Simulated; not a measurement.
C3H11NSSi

| atom | x (Å) | y (Å) | z (Å) |
| --- | --- | --- | --- |
| C | -1.5379 | -0.2803 | -0.5629 |
| N | -0.2840 | 0.4052 | -0.3897 |
| C | 0.6385 | -0.3386 | 0.4315 |
| Si | 1.2470 | -1.9501 | -0.3345 |
| C | -0.5293 | 1.7220 | 0.1323 |
| S | 0.9196 | 2.8223 | 0.1213 |
| H | -2.0786 | -0.4487 | 0.4060 |
| H | -1.3724 | -1.2691 | -1.0294 |
| H | -2.2010 | 0.3047 | -1.2280 |
| H | 0.2297 | -0.5333 | 1.4626 |
| H | 1.5482 | 0.2845 | 0.5670 |
| H | 1.8927 | -1.6877 | -1.6629 |
| H | 2.2578 | -2.5537 | 0.5998 |
| H | 0.1473 | -2.9573 | -0.5294 |
| H | -0.9455 | 1.7033 | 1.1732 |
| H | -1.2835 | 2.2150 | -0.5103 |
| H | 1.3323 | 2.5614 | 1.3936 |

Method: RKS LDA/6-31G*.

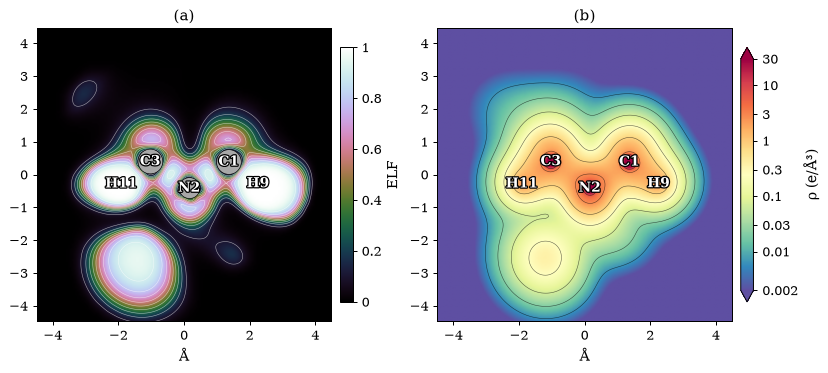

Figure 1. (a) electron localisation function; (b) electron density on the plane of atoms N2, C1 and H9. Grey discs cover the atomic cores in the ELF map.

Describe what can be read from this map.

- The section cuts through C, N and H sites.
- C–N (1.44 Å): ρ at the midpoint is about 2 e/Å³; the ELF peaks at about 0.90 between the atoms; a shared electron pair.
- C–H (1.11 Å): ρ is about 1.9 e/Å³ halfway; the ELF climbs to about 1 towards the hydrogen, as it does in any bond to H: a covalent bond by its length.
- The ELF also peaks beside S6, away from the bonds: lone-pair regions.

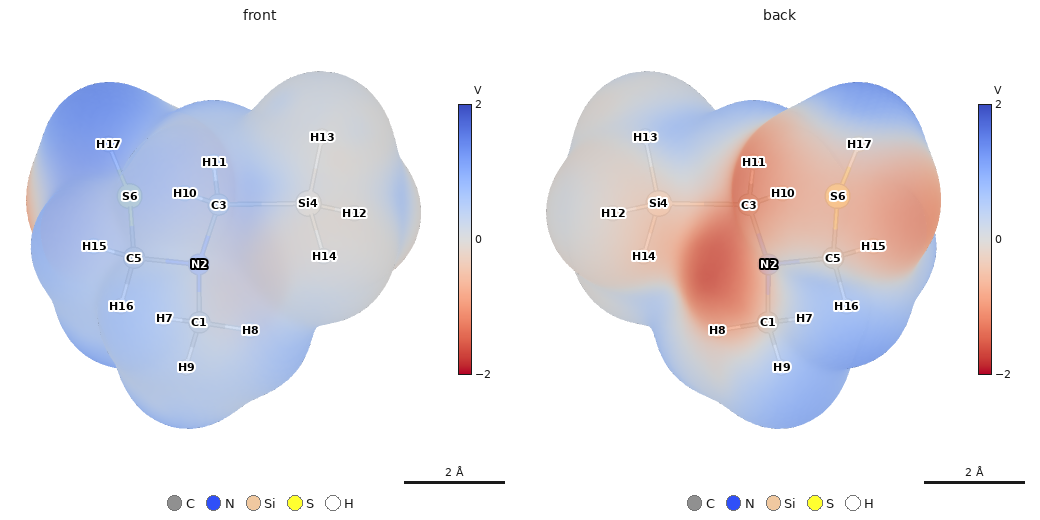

Figure 2. The molecular electrostatic potential painted on the density surface at 0.002 e/bohr³, seen from the front and from behind; the colour scale runs from red (negative) to blue (positive).

Describe the electrostatic potential map.

The most negative region (about −1.5 V) lies over N2, the most positive (about +1.3 V) over H17. N2 is a likely acceptor of a hydrogen bond.

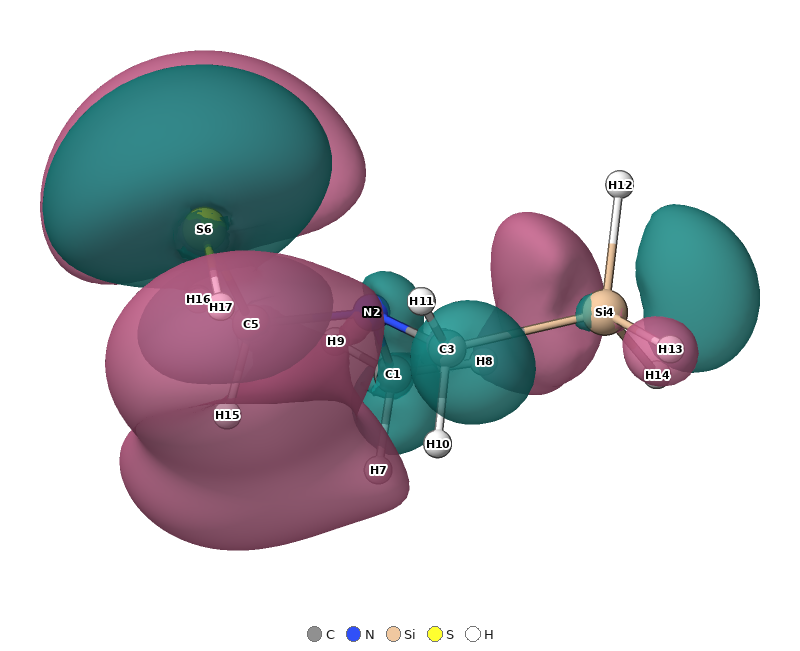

Figure 3. The LUMO at ±0.05 Å⁻³ᐟ² (teal and pink are the two phases), seen from one side.

Describe this orbital and give its energy.

Its weight (Hirshfeld) is mainly on S6 (about 50 %), H17 (about 15 %) and C5 (about 10 %). Its energy is −0.45 eV.

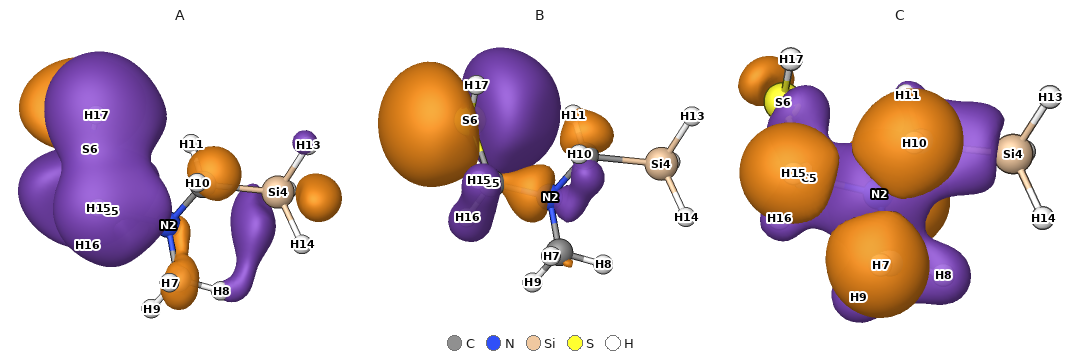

Figure 4. Three frontier orbitals at ±0.06 Å⁻³ᐟ² (orange and purple are the two phases), in no order.

Which picture is the HOMO−1, the HOMO and the LUMO?

B is the HOMO−1 (−5.83 eV). Its weight (Hirshfeld) is mainly on S6 (about 85 %); largely a lone pair of S6. C is the HOMO (−5.07 eV). It lies mainly on N2 (about 55 %), C3 (about 10 %), C1 (about 5 %) and C5 (about 5 %). A is the LUMO (−0.45 eV). By Hirshfeld shares it lies mainly on S6 (about 50 %), H17 (about 15 %) and C5 (about 10 %).

What is the HOMO–LUMO gap?

4.62 eV between the orbital energies.

Time and hardware: the LDA/6-31G* relaxation behind this (17 atoms in its input) needed 94 s of wall time on 2 threads of Intel Xeon Platinum 8175M (Skylake/Cascade Lake), with a peak memory of 0.22 GiB. The command was `dft run input.yaml --threads 2 --pin off --max-ram 3072MiB --backend cpu --events-out ev --progress --plain --runs-dir out`. The host was shared with other jobs. The program was a development build.
